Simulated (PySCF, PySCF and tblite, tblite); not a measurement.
**C4H10BOSi2−: a path driven as pyramidal inversion, and NMR exchange**

How fast is pyramidal inversion in C4H10BOSi2− (`CB(C)C#C[SiH-]O[SiH3]`), and when do the exchanging lines merge?

Computed with tblite 0.8.0 (tight binding) and PySCF 2.14.0 (DFT, with response routines of our own); each step states its level. Atoms count from 0 throughout.

### Step 1. The starting structure

18 atoms, charge -1, multiplicity 1; geometry from: force field or distance geometry start.

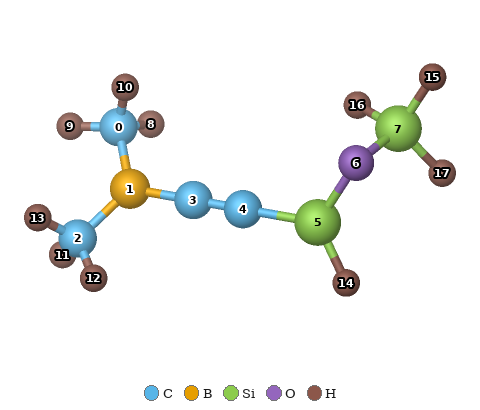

The starting geometry (carbon blue, boron amber, silicon green, oxygen purple, hydrogen brown), atoms numbered.

### Step 2. GFN2-xTB relaxation, start minimum

What the job is given:

```
{"job": {"xc": "GFN2-xTB", "basis": "xTB", "kind": "relax"}, "charge": -1, "multiplicity": 1}
C     -1.974700     1.829700    -0.645900
B     -1.990600     0.320600    -0.178400
C     -3.340500    -0.501200    -0.082300
C     -0.661800    -0.353400     0.203400
C      0.378200    -0.892000     0.517500
Si     1.944600    -1.683500     0.955300
O      3.128300    -0.805100     1.847300
Si     4.100400    -0.013100     0.674000
H     -1.348900     1.931100    -1.552000
H     -3.020900     2.161300    -0.875300
H     -1.574100     2.471600     0.159900
H     -3.824100    -0.536200    -1.088100
H     -3.165300    -1.532500     0.274200
H     -4.033400     0.005100     0.621900
H      2.223500    -3.052600     0.530000
H      5.135500     0.764500     1.361100
H      3.271200     0.905100    -0.129000
H      4.744000    -1.013100    -0.204300
```

Started as:

```sh
$ OMP_NUM_THREADS=1 python ens_run.py task.json out
```

The driver reads the study from task.json and runs its stages one after another.

Standard output:

```text
step      E/eV     max force
  0    -613.71944    5.035
  1    -613.94375    5.362
  2    -614.26069    1.613
  3    -614.36520    1.333
  4    -614.46791    1.686
  5    -614.70994    1.499
  6    -614.81243    1.354
  7    -614.99793    0.878
  8    -615.02759    0.523
  9    -615.05190    0.457
 10    -615.08811    0.562
 11    -615.11018    0.417
 12    -615.13222    0.439
 13    -615.14411    0.307
 14    -615.15125    0.197
 15    -615.15519    0.156
 16    -615.15972    0.213
 17    -615.16426    0.217
 18    -615.16783    0.184
 19    -615.17057    0.139
 20    -615.17299    0.142
 21    -615.17503    0.157
 22    -615.17714    0.148
 23    -615.17925    0.121
 24    -615.18112    0.097
 25    -615.18289    0.120
 26    -615.18468    0.154
 27    -615.18645    0.142
 28    -615.18800    0.095
 29    -615.18911    0.086
 30    -615.19006    0.098
 31    -615.19128    0.150
 32    -615.19254    0.136
 33    -615.19345    0.069
 34    -615.19404    0.059
 35    -615.19462    0.084
 36    -615.19536    0.100
 37    -615.19623    0.081
 38    -615.19702    0.075
 39    -615.19766    0.067
 40    -615.19825    0.094
 41    -615.19884    0.094
 42    -615.19931    0.053
 43    -615.19962    0.046
 44    -615.19990    0.049
 45    -615.20025    0.067
 46    -615.20072    0.069
 47    -615.20122    0.052
 48    -615.20165    0.050
 49    -615.20201    0.044
 50    -615.20234    0.048
 51    -615.20263    0.043
 52    -615.20292    0.043
 53    -615.20327    0.058
 54    -615.20371    0.071
 55    -615.20416    0.059
 56    -615.20446    0.034
 57    -615.20463    0.032
 58    -615.20477    0.042
 59    -615.20500    0.059
 60    -615.20529    0.057
 61    -615.20555    0.030
 62    -615.20571    0.028
 63    -615.20583    0.030
 64    -615.20596    0.040
 65    -615.20610    0.034
 66    -615.20624    0.026
 67    -615.20636    0.026
 68    -615.20652    0.034
 69    -615.20673    0.052
 70    -615.20700    0.047
 71    -615.20726    0.041
 72    -615.20748    0.043
 73    -615.20775    0.046
 74    -615.20822    0.058
 75    -615.20881    0.058
 76    -615.20940    0.053
 77    -615.20994    0.051
 78    -615.21055    0.067
 79    -615.21121    0.067
 80    -615.21175    0.053
 81    -615.21212    0.050
 82    -615.21238    0.038
 83    -615.21262    0.047
 84    -615.21286    0.031
 85    -615.21307    0.024
 86    -615.21313    0.017
 87    -615.21318    0.016
 88    -615.21321    0.013
 89    -615.21325    0.019
 90    -615.21329    0.019
 91    -615.21333    0.016
 92    -615.21336    0.014
 93    -615.21339    0.015
 94    -615.21342    0.019
 95    -615.21346    0.021
 96    -615.21352    0.022
 97    -615.21359    0.027
 98    -615.21366    0.027
 99    -615.21373    0.023
100    -615.21377    0.017
101    -615.21379    0.011
102    -615.21382    0.011
103    -615.21383    0.010
104    -615.21386    0.013
105    -615.21388    0.018
106    -615.21392    0.021
107    -615.21397    0.020
108    -615.21402    0.016
109    -615.21406    0.015
110    -615.21412    0.020
111    -615.21418    0.026
112    -615.21427    0.026
113    -615.21435    0.027
114    -615.21441    0.025
115    -615.21447    0.023
116    -615.21456    0.028
117    -615.21468    0.030
118    -615.21478    0.020
119    -615.21485    0.016
120    -615.21491    0.017
121    -615.21498    0.025
122    -615.21507    0.027
123    -615.21515    0.018
124    -615.21520    0.015
125    -615.21523    0.014
126    -615.21526    0.016
127    -615.21529    0.016
128    -615.21531    0.013
129    -615.21532    0.008
130    -615.21533    0.007
131    -615.21534    0.008
132    -615.21535    0.009
133    -615.21536    0.010
134    -615.21538    0.016
135    -615.21540    0.017
136    -615.21543    0.017
137    -615.21547    0.013
138    -615.21551    0.019
139    -615.21557    0.029
140    -615.21569    0.039
141    -615.21586    0.045
142    -615.21610    0.046
143    -615.21563    0.167
144    -615.21657    0.045
145    -615.21677    0.031
146    -615.21715    0.118
147    -615.21749    0.044
148    -615.21768    0.042
149    -615.21756    0.146
150    -615.21820    0.027
151    -615.21836    0.028
152    -615.21840    0.114
153    -615.21876    0.032
154    -615.21892    0.032
155    -615.21936    0.069
156    -615.21952    0.028
157    -615.21960    0.029
158    -615.21980    0.030
159    -615.21993    0.038
160    -615.22015    0.039
161    -615.22033    0.030
162    -615.22044    0.047
163    -615.22051    0.037
164    -615.22059    0.022
165    -615.22064    0.025
166    -615.22068    0.022
167    -615.22074    0.022
168    -615.22080    0.021
169    -615.22088    0.020
170    -615.22094    0.019
171    -615.22099    0.019
172    -615.22103    0.033
173    -615.22110    0.018
174    -615.22116    0.014
175    -615.22122    0.014
176    -615.22129    0.019
177    -615.22135    0.021
178    -615.22143    0.018
179    -615.22148    0.013
180    -615.22151    0.010
181    -615.22153    0.017
182    -615.22155    0.012
183    -615.22159    0.011
184    -615.22160    0.013
185    -615.22164    0.013
186    -615.22167    0.011
187    -615.22170    0.013
188    -615.22171    0.016
189    -615.22173    0.009
190    -615.22174    0.008
191    -615.22176    0.007
192    -615.22177    0.007
193    -615.22178    0.008
194    -615.22180    0.008
195    -615.22181    0.008
196    -615.22182    0.006
197    -615.22183    0.005
198    -615.22183    0.008
199    -615.22183    0.007
200    -615.22184    0.004
201    -615.22184    0.006
202    -615.22185    0.004
203    -615.22185    0.004
204    -615.22185    0.003
205    -615.22186    0.004
206    -615.22186    0.004
207    -615.22186    0.004
208    -615.22187    0.005
209    -615.22187    0.006
210    -615.22187    0.006
211    -615.22188    0.005
212    -615.22188    0.005
213    -615.22189    0.005
214    -615.22190    0.007
215    -615.22190    0.007
216    -615.22191    0.009
217    -615.22193    0.009
218    -615.22194    0.008
219    -615.22196    0.009
220    -615.22197    0.013
221    -615.22197    0.014
222    -615.22199    0.006
223    -615.22199    0.005
224    -615.22200    0.004
225    -615.22200    0.004
226    -615.22201    0.005
227    -615.22201    0.005
228    -615.22202    0.005
229    -615.22202    0.005
230    -615.22203    0.007
231    -615.22205    0.010
232    -615.22206    0.012
233    -615.22208    0.011
234    -615.22210    0.011
235    -615.22212    0.013
236    -615.22214    0.012
237    -615.22217    0.010
238    -615.22220    0.013
239    -615.22223    0.011
240    -615.22225    0.013
241    -615.22227    0.010
242    -615.22228    0.007
243    -615.22230    0.007
244    -615.22231    0.010
245    -615.22233    0.013
246    -615.22234    0.012
247    -615.22235    0.007
248    -615.22236    0.006
249    -615.22236    0.006
250    -615.22237    0.006
251    -615.22237    0.006
252    -615.22238    0.005
253    -615.22238    0.004
254    -615.22238    0.003
```

The energy fell by 1.503 eV, and the atoms moved 0.49 Å (root mean square).

### Step 3. Relaxed scan, inversion

What the job is given:

```
{"job": {"xc": "GFN2-xTB", "basis": "xTB", "coordinate": [["t", [14, 4, 6, 5], 0.3333333333333333], ["t", [4, 6, 14, 5], 0.3333333333333333], ["t", [6, 14, 4, 5], 0.3333333333333333]], "kind": "drive"}, "charge": -1, "multiplicity": 1}
C     -2.022919     1.848927    -0.473189
B     -1.943724     0.276270    -0.135795
C     -3.288885    -0.580512    -0.364210
C     -0.712549    -0.346573     0.347463
C      0.371587    -0.898550     0.596198
Si     1.668515    -1.577401     1.659152
O      3.131637    -0.678605     1.521891
Si     4.158584    -0.046919     0.511055
H     -2.264921     2.019158    -1.525311
H     -2.805816     2.343235     0.107162
H     -1.088495     2.370369    -0.268231
H     -3.658868    -0.482014    -1.387543
H     -3.149865    -1.643630    -0.169203
H     -4.093065    -0.234044     0.289345
H      2.125634    -2.851636     1.043093
H      5.233189     0.519134     1.349486
H      3.565872     1.011913    -0.316485
H      4.765329    -1.042806    -0.395525
```

Standard output:

```text
point  coordinate     E/eV
  0    -31.800     -615.16506
  1    -22.100     -615.03208
  2    -11.800     -614.88334
  3     -0.400     -614.78623
  4     11.800     -614.88305
  5     22.100     -615.02678
  6     31.700     -615.15921
  7     40.200     -615.21040
```

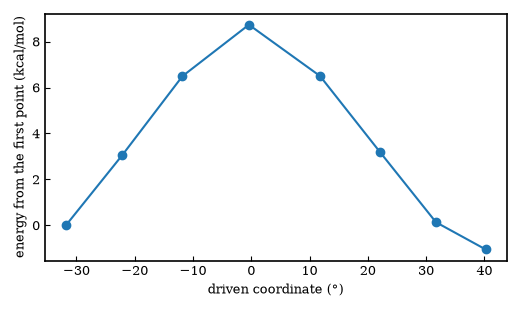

Energy along the scan.

### Step 4. Nudged elastic band, leg 1

Changed since step 3:

```diff
@@ -1,2 +1,2 @@
-{"job": {"xc": "GFN2-xTB", "basis": "xTB", "coordinate": [["t", [14, 4, 6, 5], 0.3333333333333333], ["t", [4, 6, 14, 5], 0.3333333333333333], ["t", [6, 14, 4, 5], 0.3333333333333333]], "kind": "drive"}, "charge": -1, "multiplicity": 1}
+{"job": {"xc": "GFN2-xTB", "basis": "xTB", "kind": "neb"}, "charge": -1, "multiplicity": 1}
 C     -2.022919     1.848927    -0.473189
```

Standard output:

```text
image   E - E0 / eV
  0       0.0000
  1       0.0310
  2       0.4362
  3       0.0639
  4       0.0292
  5       0.0070
  6       0.0000
```

The run did not converge, so its numbers are no properties of the molecule.

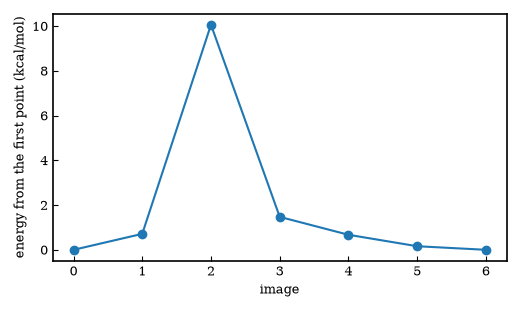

Energy along the band.

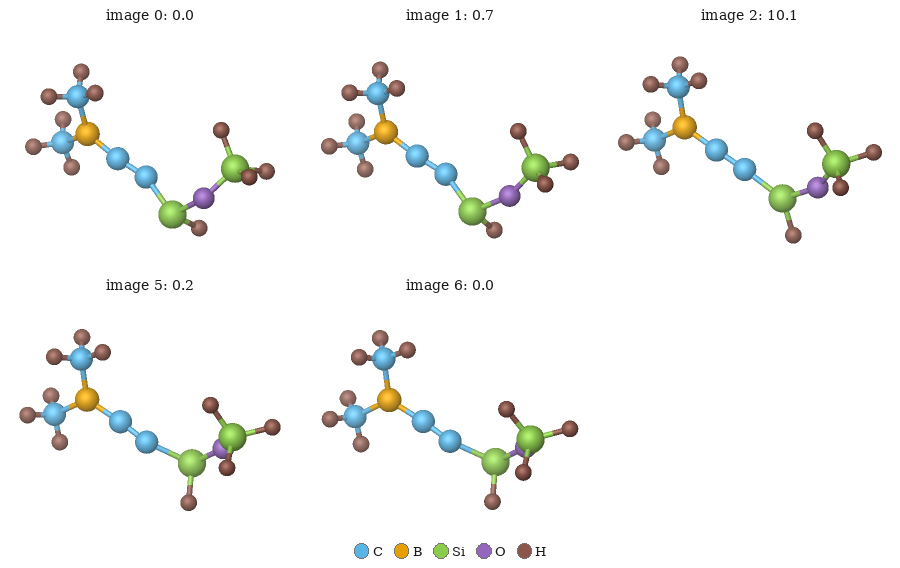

Images along the band, with energies in kcal/mol.

### Step 5. Saddle search, leg 1

What the job is given:

```
{"job": {"xc": "GFN2-xTB", "basis": "xTB", "kind": "saddle"}, "charge": -1, "multiplicity": 1}
C     -2.084778     1.851296    -0.689327
B     -2.017972     0.284903    -0.283799
C     -3.398915    -0.552658    -0.413618
C     -0.792307    -0.344054     0.132012
C      0.307359    -0.874753     0.452170
Si     1.742465    -1.703302     0.987796
O      3.261103    -0.946885     1.051857
Si     4.341698     0.001802     0.401901
H     -2.369301     1.983692    -1.737201
H     -2.827143     2.395456    -0.097693
H     -1.129070     2.357465    -0.551092
H     -3.795656    -0.496850    -1.431473
H     -3.271794    -1.609949    -0.178097
H     -4.184248    -0.169982     0.244638
H      2.081195    -3.034693     1.449674
H      5.248769     0.377567     1.499958
H      3.761532     1.195411    -0.213405
H      5.127061    -0.714465    -0.624300
```

Standard output:

```text
step      E/eV     max force
  0    -614.78623   0.2152
  1    -614.78855   0.1154
  2    -614.79087   0.1023
  3    -614.79310   0.1885
  4    -614.79245   0.0507
  5    -614.79387   0.1371
  6    -614.79320   0.0327
  7    -614.79402   0.0214
  8    -614.79505   0.0340
  9    -614.79605   0.0395
 10    -614.79697   0.0339
 11    -614.79815   0.0306
 12    -614.79961   0.0699
 13    -614.79878   0.0186
 14    -614.79971   0.0241
 15    -614.80061   0.0341
 16    -614.80167   0.0269
 17    -614.80286   0.0546
 18    -614.80222   0.0164
 19    -614.80287   0.0191
 20    -614.80362   0.0218
 21    -614.80428   0.0175
 22    -614.80528   0.0304
 23    -614.80615   0.0408
 24    -614.80706   0.0517
 25    -614.80798   0.0552
 26    -614.80895   0.0409
 27    -614.81001   0.0603
 28    -614.81105   0.0648
 29    -614.81203   0.0489
 30    -614.81261   0.0951
 31    -614.81258   0.0316
 32    -614.81321   0.0429
 33    -614.81373   0.0505
 34    -614.81424   0.0454
 35    -614.81477   0.0483
 36    -614.81537   0.0266
 37    -614.81557   0.0282
 38    -614.81574   0.0192
 39    -614.81582   0.0161
 40    -614.81587   0.0075
 41    -614.81589   0.0033
lowest wavenumbers (cm-1): -438.7 35.1 46.8 66.1 74.8 80.5
```

Point group Cs; 1 imaginary mode, 439i cm⁻¹, carried by H14, C4, Si5. Steps downhill from it reached both ends.

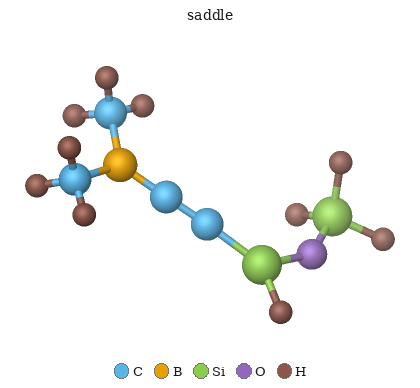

The saddle point.

### Step 6. Shieldings, start: BP86/pcSseg-1

What the job is given:

```
{"job": {"kind": "nmr", "xc": "BP86", "basis": "pcSseg-1", "pop": false}, "charge": -1, "multiplicity": 1}
C     -2.022919     1.848927    -0.473189
B     -1.943724     0.276270    -0.135795
C     -3.288885    -0.580512    -0.364210
C     -0.712549    -0.346573     0.347463
C      0.371587    -0.898550     0.596198
Si     1.668515    -1.577401     1.659152
O      3.131637    -0.678605     1.521891
Si     4.158584    -0.046919     0.511055
H     -2.264921     2.019158    -1.525311
H     -2.805816     2.343235     0.107162
H     -1.088495     2.370369    -0.268231
H     -3.658868    -0.482014    -1.387543
H     -3.149865    -1.643630    -0.169203
H     -4.093065    -0.234044     0.289345
H      2.125634    -2.851636     1.043093
H      5.233189     0.519134     1.349486
H      3.565872     1.011913    -0.316485
H      4.765329    -1.042806    -0.395525
```

Standard output:

```text
coarse grid: 15968 points
cycle   1  E = -837.1662450057  dE =  6.108e-01  |g| = 1.177e+00  |ddm| = 3.956e+00
cycle   2  E = -835.8427337405  dE =  1.324e+00  |g| = 2.551e+00  |ddm| = 5.320e+00
cycle   3  E = -837.4553868317  dE = -1.613e+00  |g| = 4.015e-01  |ddm| = 4.591e+00
cycle   4  E = -837.4724777325  dE = -1.709e-02  |g| = 3.094e-01  |ddm| = 6.561e-01
cycle   5  E = -837.4898135153  dE = -1.734e-02  |g| = 1.756e-01  |ddm| = 3.800e-01
cycle   6  E = -837.4964978279  dE = -6.684e-03  |g| = 5.787e-02  |ddm| = 2.424e-01
cycle   7  E = -837.4979745052  dE = -1.477e-03  |g| = 2.473e-02  |ddm| = 1.691e-01
cycle   8  E = -837.4982327042  dE = -2.582e-04  |g| = 3.275e-03  |ddm| = 4.407e-02
cycle   9  E = -837.4982370060  dE = -4.302e-06  |g| = 1.345e-03  |ddm| = 8.984e-03
final grid: 144824 points
cycle  10  E = -837.5733355754  dE = -3.718e-05  |g| = 8.817e-03  |ddm| = 3.638e-02
cycle  11  E = -837.5732653450  dE =  7.023e-05  |g| = 1.945e-02  |ddm| = 2.513e-02
cycle  12  E = -837.5733367034  dE = -7.136e-05  |g| = 5.471e-03  |ddm| = 2.750e-02
cycle  13  E = -837.5733494220  dE = -1.272e-05  |g| = 1.818e-03  |ddm| = 1.260e-02
cycle  14  E = -837.5733504768  dE = -1.055e-06  |g| = 4.686e-04  |ddm| = 2.393e-03
cycle  15  E = -837.5733505211  dE = -4.429e-08  |g| = 2.235e-04  |ddm| = 7.251e-04
cycle  16  E = -837.5733505370  dE = -1.587e-08  |g| = 3.100e-05  |ddm| = 3.697e-04
cycle  17  E = -837.5733505374  dE = -3.777e-10  |g| = 6.905e-06  |ddm| = 7.768e-05
converged SCF energy = -837.5733505374

GIAO shielding tensors (ppm)
atom      isotropic    diamagn.    paramagn.     s11        s22        s33       span
  0 C      170.967     251.366     -80.399    156.480    172.877    183.544     27.064
  1 B       58.175     192.473    -134.298     16.808     34.659    123.058    106.249
  2 C      171.471     249.826     -78.355    156.689    172.566    185.159     28.470
  3 C        1.435     261.609    -260.175    -66.513    -38.901    109.718    176.231
  4 C        3.988     267.865    -263.877    -92.646    -19.147    123.757    216.403
  5 Si     334.221     881.409    -547.188    167.016    373.246    462.402    295.386
  6 O      323.059     400.273     -77.214    226.544    312.296    430.338    203.794
  7 Si     393.799     880.958    -487.159    336.404    352.837    492.156    155.752
  8 H       31.421      31.719      -0.299     28.308     29.713     36.241      7.932
  9 H       31.468      30.686       0.782     28.202     29.856     36.347      8.145
 10 H       30.754      34.089      -3.335     27.078     29.600     35.583      8.505
 11 H       31.462      30.535       0.927     28.280     29.885     36.221      7.941
 12 H       31.010      31.604      -0.594     27.225     29.901     35.904      8.680
 13 H       31.482      29.592       1.890     28.343     29.635     36.469      8.126
 14 H       24.966      30.716      -5.750     21.016     24.770     29.111      8.094
 15 H       26.600      28.583      -1.983     23.226     24.563     32.012      8.786
 16 H       26.495      31.693      -5.198     23.037     25.495     30.952      7.916
 17 H       26.802      29.741      -2.939     24.203     24.788     31.416      7.213
```

Wall time 36 s (1 thread of Arm Neoverse V2, shared host); peak memory 0.75 GiB.

In short: HOMO -0.01 eV, LUMO 1.85 eV.

[end of part 1 of 2]
